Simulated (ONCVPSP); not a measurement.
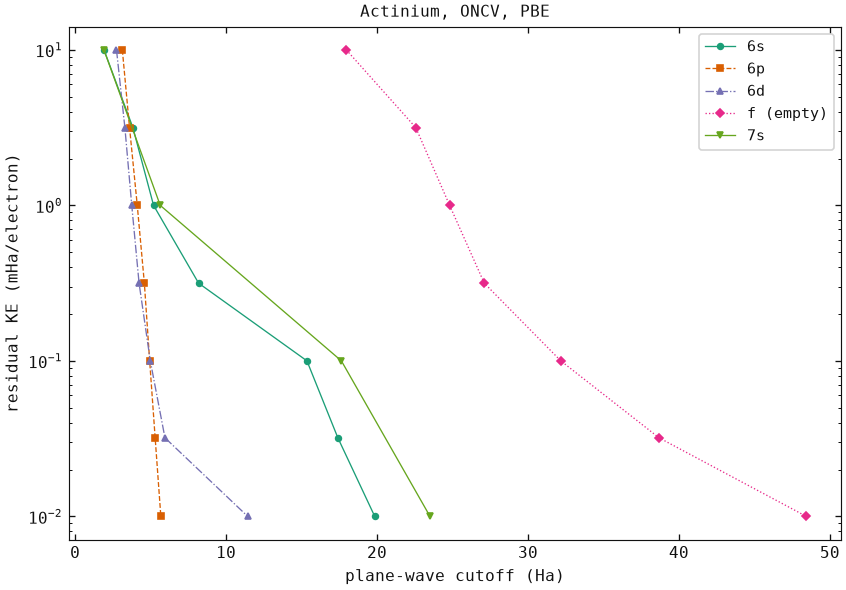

Residual kinetic energy of the pseudo-waves (the first of each channel, and further valence shells) beyond the plane-wave cutoff, as the generator prints it.

| Quantity | Value |
| --- | --- |
| Element | actinium |
| Generator | ONCVPSP 4.0.1 |
| Type | optimised norm-conserving Vanderbilt (ONCV) |
| Functional | PBE |
| Relativity | scalar-relativistic |
| Frozen core | [Xe] 4f14 5d10 |
| Valence charge | 11 |
| Reference configuration | 6s2 6p6 6d1 7s1 (charge +1) |
| Partial waves | 6s+7s: rc 2.65 bohr, ncon 4, nbas 7, qcut 3.4 1/bohr, 2 projectors; 6p: rc 3.35 bohr, ncon 4, nbas 7, qcut 4.7 1/bohr, 2 projectors, debl 0.5 Ha; 6d: rc 2.85 bohr, ncon 4, nbas 7, qcut 3.2 1/bohr, 2 projectors, debl 3.6 Ha; f scattering state at 0.04 Ha: rc 3.30 bohr, ncon 4, nbas 8, qcut 3.2 1/bohr, 2 projectors, debl 1 Ha |
| Local potential | polynomial inside 1.65 bohr (lpopt 4, dvloc0 4 Ha) |
| Core correction | none |

In the p channel the program set the typed energies aside and used -0.951, 0.050 Ha. In the f channel the program set the typed energies aside and used -0.206, 0.794 Ha.

Question: Read the cutoffs for an error of 1 mHa per electron.

Answer: f (empty): 25 Ha; 7s: 5.6 Ha; 6s: 5.2 Ha; 6p: 4.1 Ha; 6d: 3.8 Ha.

Question: Which wave is the hardest at 1 mHa per electron, and which settings govern it?

Answer: f (empty), with rc = 3.30 bohr and qcut = 3.2 1/bohr. The optimisation minimises, but can't always remove, the kinetic energy above qcut²/2 = 5.1 Ha, and a larger rc would as a rule soften the wave at some cost in transferability.

Question: Which cutoffs does the potential need for its occupied states?

Answer: 5.6 Ha for 1 mHa and 18 Ha for 0.1 mHa per electron. The first is set by 7s.

Timing: the ONCVPSP run behind this took 8.3 s of wall time on one thread (processor not recorded).
